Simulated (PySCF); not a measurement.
## C₇H₅F₂ (charge −1): NMR shielding calculation

The run: NMR shielding calculation of C₇H₅F₂, charge −1. Method and program: GIAO PBE0/pcSseg-1 NMR shielding, non-relativistic, gas phase (PySCF 2.14.0).

The geometry comes from this level: GFN2-xTB. Figures and captions count atoms from 1; the log counts them from 0 in places.

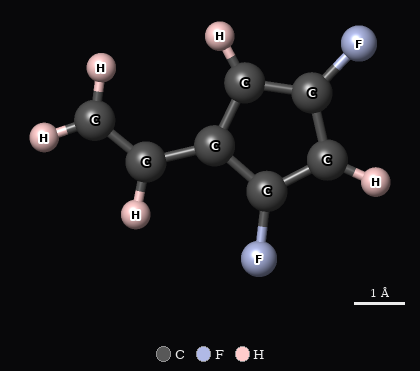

**Figure 1.** The structure as given in the input (ball-and-stick view, seen on its broad side). Bond lengths as drawn: C–C 1.34 to 1.43 Å, C–F 1.38 Å and C–H 1.07 to 1.09 Å.

The input:
```
{"job": {"kind": "nmr", "xc": "PBE0", "basis": "pcSseg-1"}, "charge": -1, "multiplicity": 1}
C      2.483295    -0.205878    -0.684566
C      1.412291     0.584679    -0.542807
C      0.115015     0.211831    -0.081204
C     -0.353465    -1.062030     0.333118
C     -1.672056    -0.913262     0.687094
F     -2.490776    -1.928636     1.148269
C     -2.096088     0.412358     0.522990
C     -0.982724     1.078776     0.051599
F     -0.956370     2.426802    -0.249292
H      2.452389    -1.256294    -0.446671
H      3.428565     0.173210    -1.044474
H      1.513905     1.636321    -0.801555
H      0.218616    -1.971553     0.363332
H     -3.073276     0.813203     0.722001
```

The first line tells a small driver script what to run in PySCF; the rest is the geometry in Å.

Launched with:
```bash
OMP_NUM_THREADS=1 python <driver script> task.json out
```

What the program printed:
```
coarse grid: 12880 points
cycle   1  E = -468.6844341370  dE =  1.544e+00  |g| = 7.077e-01  |ddm| = 3.756e+00
cycle   2  E = -468.6592408670  dE =  2.519e-02  |g| = 8.220e-01  |ddm| = 1.483e+00
cycle   3  E = -468.7893187771  dE = -1.301e-01  |g| = 1.369e-01  |ddm| = 7.883e-01
cycle   4  E = -468.7939200534  dE = -4.601e-03  |g| = 4.365e-02  |ddm| = 1.913e-01
cycle   5  E = -468.7943882852  dE = -4.682e-04  |g| = 1.239e-02  |ddm| = 5.086e-02
cycle   6  E = -468.7944230686  dE = -3.478e-05  |g| = 3.198e-03  |ddm| = 1.351e-02
cycle   7  E = -468.7944256172  dE = -2.549e-06  |g| = 8.567e-04  |ddm| = 3.928e-03
final grid: 128528 points
cycle   8  E = -468.8617862814  dE = -4.016e-05  |g| = 9.314e-03  |ddm| = 4.719e-02
cycle   9  E = -468.8617700736  dE =  1.621e-05  |g| = 1.363e-02  |ddm| = 2.298e-02
cycle  10  E = -468.8618056479  dE = -3.557e-05  |g| = 1.509e-03  |ddm| = 1.374e-02
cycle  11  E = -468.8618060876  dE = -4.397e-07  |g| = 3.037e-04  |ddm| = 1.553e-03
cycle  12  E = -468.8618061033  dE = -1.565e-08  |g| = 1.783e-04  |ddm| = 4.592e-04
cycle  13  E = -468.8618061116  dE = -8.277e-09  |g| = 2.325e-05  |ddm| = 1.963e-04
cycle  14  E = -468.8618061116  dE = -9.300e-11  |g| = 1.271e-05  |ddm| = 3.465e-05
```

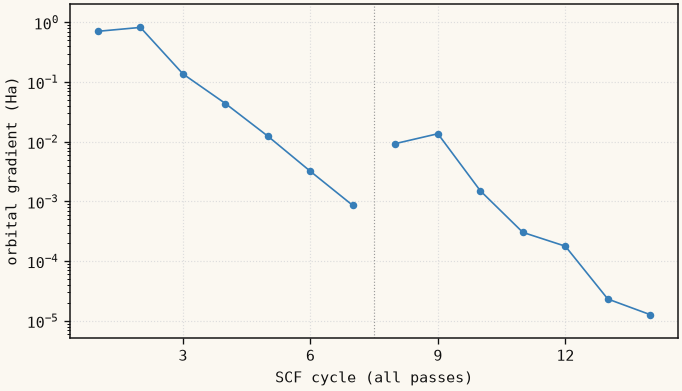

**Figure 2.** Convergence of the self-consistent field: orbital gradient against the SCF cycle. The dotted line marks the change from a coarse to the final integration grid. The first 7 cycles use a coarse grid, the final grid takes over at cycle 8, and the field converges after 14 cycles in all.

```
converged SCF energy = -468.8618061116

GIAO shielding tensors (ppm)
atom      isotropic    diamagn.    paramagn.     s11        s22        s33       span
  0 C      103.838     254.504    -150.666     16.177    131.120    164.216    148.039
  1 C       48.479     248.185    -199.706    -71.276     49.768    166.944    238.219
  2 C       87.263     258.022    -170.759     38.472     72.526    150.791    112.320
  3 C      110.353     251.277    -140.924     58.419    110.943    161.697    103.278
  4 C       29.871     255.124    -225.253    -16.590     43.571     62.633     79.223
  5 F      351.774     475.458    -123.684    291.889    370.458    392.974    101.084
  6 C      111.258     258.529    -147.271     77.166    104.861    151.747     74.580
  7 C       31.836     249.854    -218.018    -10.764     42.140     64.131     74.895
  8 F      357.547     477.753    -120.206    281.486    368.546    422.611    141.126
  9 H       27.516      33.501      -5.985     24.038     26.607     31.904      7.866
 10 H       28.190      29.535      -1.346     26.080     26.228     32.261      6.180
 11 H       25.003      31.131      -6.128     22.483     23.249     29.278      6.794
 12 H       26.550      33.730      -7.180     23.055     26.892     29.702      6.647
 13 H       27.014      31.992      -4.977     24.643     26.953     29.447      4.804
```

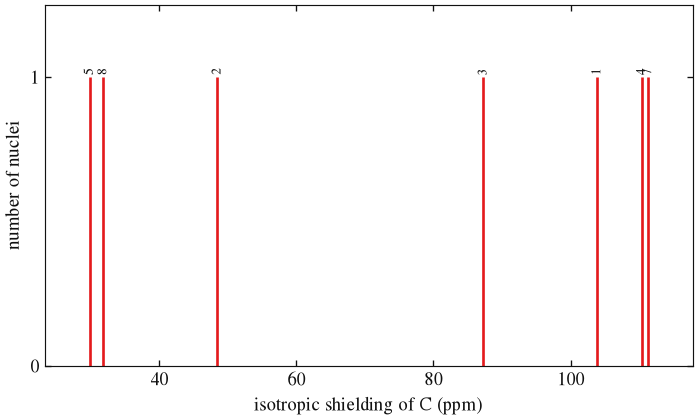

**Figure 3.** Isotropic shieldings of the carbon nuclei in this fixed geometry, labelled by atom number; shielding grows to the right, so chemical shift grows to the left. The least shielded is C5 (29.9 ppm), the most shielded C7 (111.3 ppm).

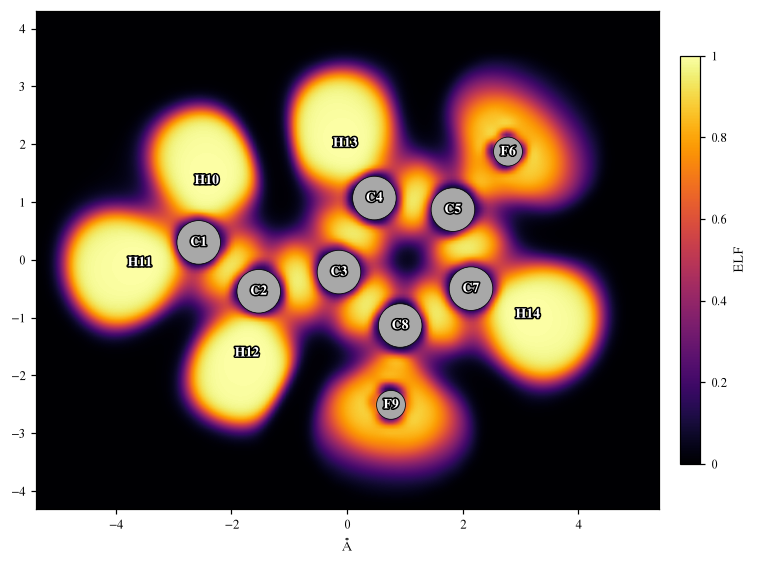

**Figure 4.** ELF on the molecular plane. Grey discs, where drawn, cover atomic cores. Atoms in the plane: C, F and H. C–C (1.34 Å): the ELF peaks at about 0.95 between the atoms (a multiple bond by its length, whose ELF region spreads away from the axis). C–H (1.07 Å): the ELF climbs to about 1 towards the hydrogen, as it does in any bond to H (a covalent bond by its length). C–C (1.38 Å): the ELF peaks at about 0.95 between the atoms, which marks a shared electron pair. C–C (1.43 Å): the ELF peaks at about 0.95 between the atoms (localised, shared-pair bonding).

Summary:

- outcome: converged
- total energy: −468.861806 hartree
- HOMO: −0.46 eV
- LUMO: 4.48 eV
- isotropic shielding, C: 29.9 to 111.3 ppm
- isotropic shielding, F: 351.8 to 357.5 ppm
- isotropic shielding, H: 25.0 to 28.2 ppm
- hardware: 1 CPU thread, shared host
- wall time: 30 s
- peak memory: 0.82 GiB

Hardware used: one thread of Arm Neoverse V2. The machine was shared with other jobs.
